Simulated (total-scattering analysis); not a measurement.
# Partial pair functions of amorphous As₂Se₃

The sample is amorphous As₂Se₃ at 300 K, 70 atoms in a periodic box. The method: ab initio molecular dynamics, DFT, PBE-D3(BJ), Gaussian and plane waves, DZVP-MOLOPT-SR basis, GTH potentials, 280 Ry, CSVR thermostat, no spin, fixed volume, run in CP2K. The density is 4.20 g/cm³. All curves are averages over 2.0 ps. That is long enough for bond lengths and angles, too short for slow changes of the network. How it was made: a classical melt of B2O3 with the elements renamed and the cell rescaled, then run at 920 K with a minimal basis and set to 300 K at once. In so few picoseconds a glass can't settle as a real one does; its structure stays closer to the melt's.

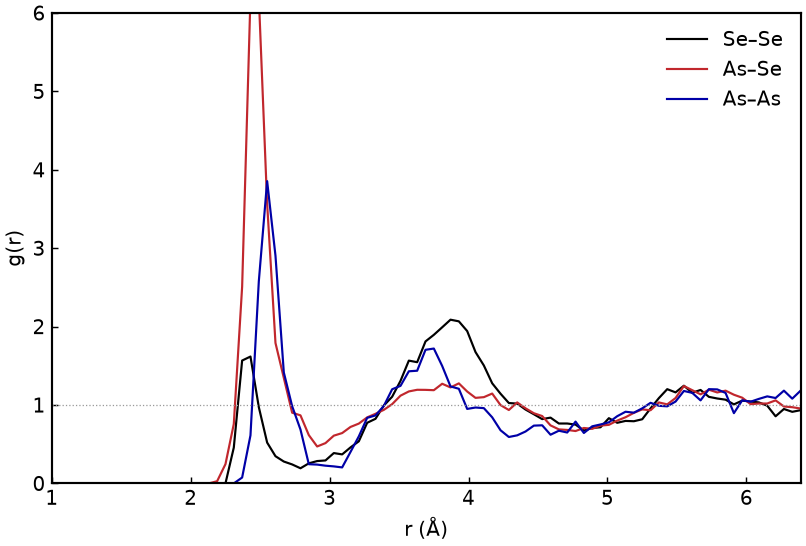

The first peak of As–Se runs out of the frame, up to g = 6.2. The Se–Se curve has its first peak at 2.40 Å and its first minimum at 2.80 Å. Counting up to there gives 0.54 Se atoms around each Se. g(r) doesn't fall to zero there (it stays at 0.24), so the count depends somewhat on where the shell is taken to end. Where g is still large at the end of a shell, the count depends much on where that end is set.

```
pair a–b  first peak (Å)  end of the first shell (Å)  g there  b around a  a around b
   Se–Se            2.40                        2.80     0.24        0.54        0.54
   As–Se            2.46                        2.96     0.54        2.42        1.61
   As–As            2.56                        3.00     0.22        0.90        0.90
```

Values given without a source come from calculations.

Run time: 1.5 h on 4 MPI ranks of Arm Neoverse V2, shared host (CP2K, dynamics, PBE-D3(BJ), As2Se3, 70 atoms, basis DZVP).
